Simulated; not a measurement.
System: Fm⁺ (Z = 100, 99 electrons), configuration [Rn] 5f12 7s1 (high spin). It is put inside a hard spherical wall of varying radius. Method: scalar-relativistic Kohn-Sham, r2SCAN, spin-polarised, spherical densities, finite nucleus; computed with the in-house radial solver. Wanted, and plotted below: the pressure on the wall (left axis) and the energy above the free species (right axis).

The pressure grows from 0.00016 GPa at 12 bohr through 77 GPa at 4 bohr to 25000 GPa at 2 bohr, and the energy above the free species from 0.000183 eV through 9.62 eV to 466.9 eV. The pressure is −dE/dV with V = 4πR³/3.

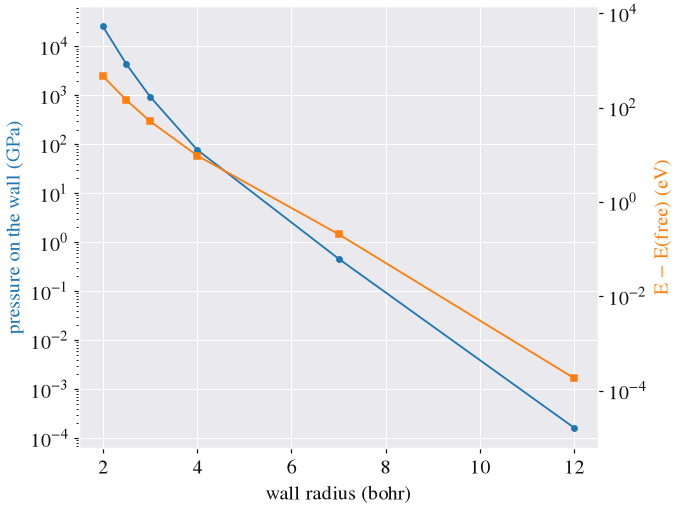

Timing: 8 timed runs behind this took 0.35 to 0.46 s of wall time each (median 0.42 s), on one thread (processor not recorded).
